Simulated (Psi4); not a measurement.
# B3LYP/def2-SVPD (core potential) run of CH4BI (SMILES CBI)

Aim: the energy change on altering one bond length of CH4BI at B3LYP/def2-SVPD (core potential), from 2 runs. 

The calculation is run with Psi4 1.11.

## Step 1: The structure to begin with

CH4BI: 7 atoms, total charge 0, spin state singlet. As SMILES, `CBI`. The shape is that of a PBE0-D4/def2-TZVP optimisation.

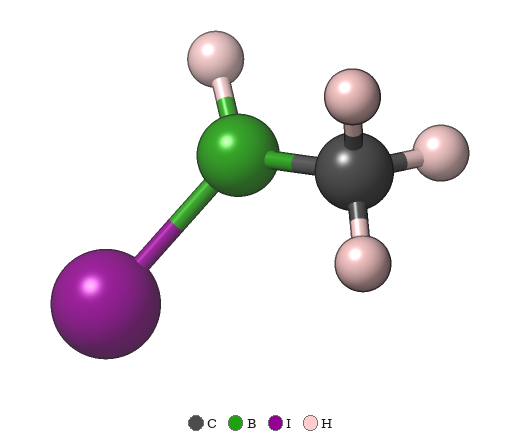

Viewed from a chosen angle; carbon dark grey, boron green, iodine purple, hydrogen pink.

## Step 2: Energy and forces at B3LYP/def2-SVPD (core potential)

input.json

```json
{
  "schema_name": "qcschema_input",
  "schema_version": 1,
  "molecule": {
    "schema_name": "qcschema_molecule",
    "schema_version": 2,
    "symbols": ["C", "B", "I", "H", "H", "H", "H"],
    "geometry": [-1.20753499, 0.01644062, -0.74152853, 1.34605192, -0.3815357, 0.61869633, 2.92529604, 2.3867241, 3.05757687, -2.16751586, 1.7925942, -0.34109557, -0.89724196, -0.13624925, -2.78734603, -2.47232869, -1.56053583, -0.27835666, 2.58892479, -2.24575053, 0.38588207],
    "molecular_charge": 0,
    "molecular_multiplicity": 1,
    "fix_symmetry": "c1"
  },
  "driver": "gradient",
  "model": {
    "method": "b3lyp",
    "basis": "def2-SVPD"
  },
  "keywords": {
    "puream": true,
    "e_convergence": 1e-09,
    "d_convergence": 1e-08,
    "scf_type": "pk",
    "dft_radial_points": 99,
    "dft_spherical_points": 590,
    "scf_properties": ["QUADRUPOLE", "DIPOLE", "MULLIKEN_CHARGES"]
  }
}
```

Launch:

```bash
psi4 --qcschema input.json -n 1 --memory 1600MB
```

stdout:

```text
[...]
    !!!  WARNING: ECP capability is in beta. Please check occupations closely.  !!!
[...]
  Running in c1 symmetry.
[...]
  Nuclear repulsion =   98.781457858958944
[...]
  Multiplicity = 1
[...]
  Nalpha       = 20
  Nbeta        = 20
[...]
    Number of basis functions: 107
[...]
   @RKS iter   1:  -362.57890592521289   -1.92003e+00   9.05959e-03 ADIIS/DIIS
[...]
   @RKS iter  11:  -363.14054740378907   -4.14957e-11   9.45743e-09 DIIS
[...]
    Orbital Energies [Eh]
    ---------------------
    Doubly Occupied:
       1A    -10.181828     2A     -6.843214     3A     -6.809669
       4A     -4.865819     5A     -4.859474     6A     -4.855745
       7A     -1.915091     8A     -1.913108     9A     -1.909991
      10A     -1.904433    11A     -1.904137    12A     -0.727071
      13A     -0.695664    14A     -0.483293    15A     -0.430645
      16A     -0.419548    17A     -0.371895    18A     -0.330532
      19A     -0.285820    20A     -0.262123
[...]
  @RKS Final Energy:  -363.14054740378907
   => Energetics <=
    Nuclear Repulsion Energy =             98.7814578589589445
    One-Electron Energy =                -800.8008092364075310
    Two-Electron Energy =                 365.8349530497172850
    DFT Exchange-Correlation Energy =     -26.9561490760577449
    Empirical Dispersion Energy =           0.0000000000000000
    VV10 Nonlocal Energy =                  0.0000000000000000
    Total Energy =                       -363.1405474037890713
[...]
 Multipole Moments:
 ------------------------------------------------------------------------------------
     Multipole            Electronic (a.u.)      Nuclear  (a.u.)        Total (a.u.)
 ------------------------------------------------------------------------------------
 L = 1.  Multiply by 2.5417464519 to convert [e a0] to [Debye]
 Dipole X            :         25.7334990          -26.1026840           -0.3691851
 Dipole Y            :         21.1692453          -21.3874710           -0.2182257
 Dipole Z            :         27.0784539          -27.4242748           -0.3458210
 Magnitude           :                                                    0.5509194
 L = 2.  Multiply by 1.3450342976 to convert [e a0^2] to [Debye ang]
 Quadrupole XX       :       -175.5921869          145.7486625          -29.8435243
 Quadrupole XY       :        -81.5574578           83.0671439            1.5096861
[...]
  Mulliken Charges: (a.u.)
   Center  Symbol    Alpha    Beta     Spin     Total
       1     C     2.74530  2.74530  0.00000  0.50940
       2     B     2.72933  2.72933  0.00000 -0.45866
       3     I    12.58366 12.58366  0.00000 -0.16732
       4     H     0.57315  0.57315  0.00000 -0.14631
       5     H     0.54876  0.54876  0.00000 -0.09752
       6     H     0.54933  0.54933  0.00000 -0.09866
       7     H     0.27046  0.27046  0.00000  0.45907
   Total alpha = 20.00000, Total beta = 20.00000, Total charge = -0.00000
[...]
  -Total Gradient:
     Atom            X                  Y                   Z
    ------   -----------------  -----------------  -----------------
       1       -0.001598552441     0.000012411834    -0.001027907849
       2        0.001206927889     0.002358892054     0.002005902363
       3       -0.003375451813    -0.005180086903    -0.004834536411
       4        0.002854631613    -0.004447035447    -0.000722321163
       5       -0.000479170066     0.000421709210     0.005030461252
       6        0.003254143775     0.003802835053    -0.000918857170
       7       -0.001858154904     0.003031473105     0.000470117265
[...]
```

The result, in JSON:

```text
{
 "driver": "gradient",
 "model": {
  "method": "b3lyp",
  "basis": "def2-SVPD"
 },
 "success": true,
 "return_result": [-0.0015985524409736843, 1.2411834044989689e-05, -0.0010279078485967291, 0.0012069278885165763, 0.002358892054294924, 0.0020059023628307476, -0.003375451812654841, -0.00518008690280114, -0.004834536411160356, 0.0028546316126056154, -0.004447035447069092, -0.0007223211628108323, -0.00047917006605037796, 0.0004217092097689619, 0.005030461252133578, 0.003254143775189511, 0.0038028350529214494, -0.0009188571701098172, -0.0018581549037343242, 0.0030314731047900445, 0.00047011726491414003],
 "properties": {
  "calcinfo_nbasis": 107,
  "calcinfo_nmo": 107,
  "calcinfo_nalpha": 20,
  "calcinfo_nbeta": 20,
  "calcinfo_natom": 7,
  "nuclear_repulsion_energy": 98.78145785895894,
  "return_energy": -363.14054740378907,
  "return_gradient": [-0.0015985524409736843, 1.2411834044989689e-05, -0.0010279078485967291, 0.0012069278885165763, 0.002358892054294924, 0.0020059023628307476, -0.003375451812654841, -0.00518008690280114, -0.004834536411160356, 0.0028546316126056154, -0.004447035447069092, -0.0007223211628108323, -0.00047917006605037796, 0.0004217092097689619, 0.005030461252133578, 0.003254143775189511, 0.0038028350529214494, -0.0009188571701098172, -0.0018581549037343242, 0.0030314731047900445, 0.00047011726491414003],
  "scf_one_electron_energy": -800.8008092364075,
  "scf_two_electron_energy": 365.8349530497173,
  "scf_xc_energy": -26.956149076057745,
  "scf_dipole_moment": [-0.369185050035707, -0.21822574209151924, -0.3458209579048699],
  "scf_total_energy": -363.14054740378907,
  "scf_total_gradient": [-0.0015985524409736843, 1.2411834044989689e-05, -0.0010279078485967291, 0.0012069278885165763, 0.002358892054294924, 0.0020059023628307476, -0.003375451812654841, -0.00518008690280114, -0.004834536411160356, 0.0028546316126056154, -0.004447035447069092, -0.0007223211628108323, -0.00047917006605037796, 0.0004217092097689619, 0.005030461252133578, 0.003254143775189511, 0.0038028350529214494, -0.0009188571701098172, -0.0018581549037343242, 0.0030314731047900445, 0.00047011726491414003],
  "scf_iterations": 11
 }
}
```

Run time: 31 s. Hardware: 1 thread of AMD EPYC 7R43 (Zen 3), shared host; peak memory 0.61 GiB.

## Step 3: The distorted shape: the energy at B3LYP/def2-SVPD (core potential)

ch4bi_ase.py

```python
import numpy as np
from ase.calculators.psi4 import Psi4
from ase import Atoms

mol = Atoms(['C', 'B', 'I', 'H', 'H', 'H', 'H'], positions=[
    [-1.044381, 0.071879, -0.608335],
    [0.712300, -0.201900, 0.327400],
    [1.548000, 1.263000, 1.618000],
    [-1.552381, 1.011779, -0.396435],
    [-0.880181, -0.008921, -1.690935],
    [-1.713681, -0.762621, -0.363235],
    [1.370000, -1.188400, 0.204200],
])
calc = Psi4(atoms=mol, method='b3lyp', basis='def2-SVPD', memory='1600MB', num_threads=1, charge=0, multiplicity=1, label='psi4-calc')
calc.psi4.set_options({'puream': True, 'e_convergence': 1e-09, 'd_convergence': 1e-08, 'scf_type': 'pk', 'dft_radial_points': 99, 'dft_spherical_points': 590})
mol.calc = calc

print(f'energy: {mol.get_potential_energy():.6f} eV')
```

Launch:

```bash
python ch4bi_ase.py
```

psi4-calc.dat:

```text
[...]
    !!!  WARNING: ECP capability is in beta. Please check occupations closely.  !!!
[...]
  Running in c1 symmetry.
[...]
  Nuclear repulsion =   91.813623413097417
[...]
  Multiplicity = 1
[...]
  Nalpha       = 20
  Nbeta        = 20
[...]
    Number of basis functions: 107
[...]
   @RKS iter   1:  -362.56267880578923   -2.17441e+00   8.79103e-03 DIIS/ADIIS
[...]
   @RKS iter  12:  -363.09181034714538   -5.68434e-12   3.19309e-09 DIIS
[...]
    Orbital Energies [Eh]
    ---------------------
    Doubly Occupied:
       1A    -10.196918     2A     -6.854470     3A     -6.846431
       4A     -4.877296     5A     -4.870766     6A     -4.866687
       7A     -1.926508     8A     -1.924531     9A     -1.921117
      10A     -1.915423    11A     -1.915081    12A     -0.719199
      13A     -0.673327    14A     -0.486399    15A     -0.405100
      16A     -0.393565    17A     -0.359108    18A     -0.322329
      19A     -0.295938    20A     -0.263628
[...]
  @RKS Final Energy:  -363.09181034714538
   => Energetics <=
    Nuclear Repulsion Energy =             91.8136234130974174
    One-Electron Energy =                -786.7029134128722490
    Two-Electron Energy =                 358.6580073780582438
    DFT Exchange-Correlation Energy =     -26.8605277254287778
    Empirical Dispersion Energy =           0.0000000000000000
    VV10 Nonlocal Energy =                  0.0000000000000000
    Total Energy =                       -363.0918103471453833
[...]
 Multipole Moments:
 ------------------------------------------------------------------------------------
     Multipole            Electronic (a.u.)      Nuclear  (a.u.)        Total (a.u.)
 ------------------------------------------------------------------------------------
 L = 1.  Multiply by 2.5417464519 to convert [e a0] to [Debye]
 Dipole X            :         29.9242552          -30.0068324           -0.0825773
 Dipole Y            :         20.6597212          -20.7790059           -0.1192847
 Dipole Z            :         29.3876499          -29.5039043           -0.1162544
 Magnitude           :                                                    0.1859111
[...]
```

Standard output:

```text
energy: -9880.231414 eV
```

Run time: 26 s. Hardware: 1 thread of AMD EPYC 7R43 (Zen 3), shared host; peak memory 0.62 GiB.

## Step 4: Results

At B3LYP/def2-SVPD (core potential):

| quantity | value |
| --- | --- |
| first shape: total energy | -363.14055 Eh |
| first shape: dipole moment | 1.40 D |
| first shape: HOMO energy | -7.13 eV |
| first shape: LUMO energy | -1.83 eV |
| first shape: HOMO–LUMO gap | 5.30 eV |
| first shape: largest force on an atom | 0.404 eV/Å |
| distorted shape: total energy | -363.09181 Eh |
| distorted shape: dipole moment | 0.47 D |
| distorted shape: HOMO energy | -7.17 eV |
| distorted shape: LUMO energy | -2.26 eV |
| distorted shape: HOMO–LUMO gap | 4.91 eV |
| energy change with the C1–B2 bond stretched from 1.545 to 2.009 Å | 1.326 eV |

What this shows: With the C1–B2 bond stretched from 1.545 to 2.009 Å the energy rises by 1.33 eV (31 kcal/mol). The first shape isn't relaxed at this level, so the change isn't measured from a minimum. The largest force (first shape) is 0.40 eV/Å: the shape isn't a stationary point for this species at this level. Mulliken charges (first shape) run from -0.46 on B2 to +0.51 on C1; in a basis this large or diffuse they mean little.
